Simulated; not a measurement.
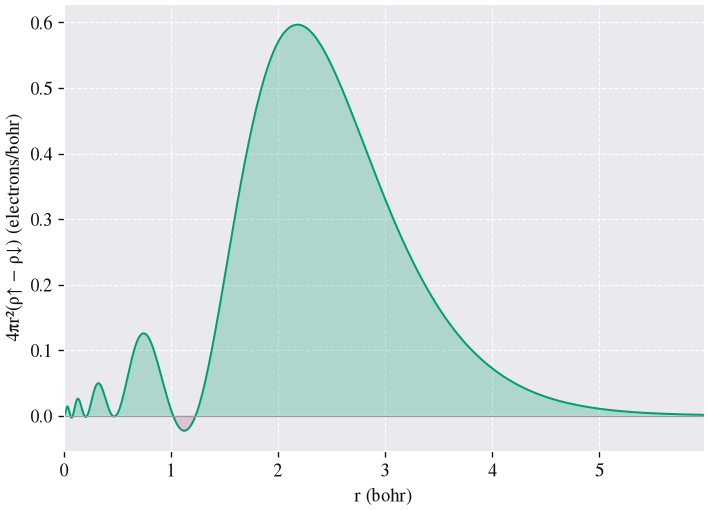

Po³⁺ (Z = 84, 81 electrons) in the configuration [Xe] 4f14 5d10 6s2 6p1 (high spin). Method: non-relativistic Kohn-Sham, PBE, spin-polarised, spherical densities, point nucleus; computed with the in-house radial solver.

The plot shows the radial spin density.

Q: Describe it and give its main numbers.

Answer: The curve integrates to 1 unpaired electron, held by 6p (+1). Its largest value, 0.597 electrons/bohr, lies near r = 2.2 bohr. Regions of the opposite sign hold 0.0033 electrons in all, from the polarisation of filled shells. At the nucleus the spin density is −0.698 bohr⁻³.

The run behind this took 0.23 s (wall time) on one thread (processor not recorded).
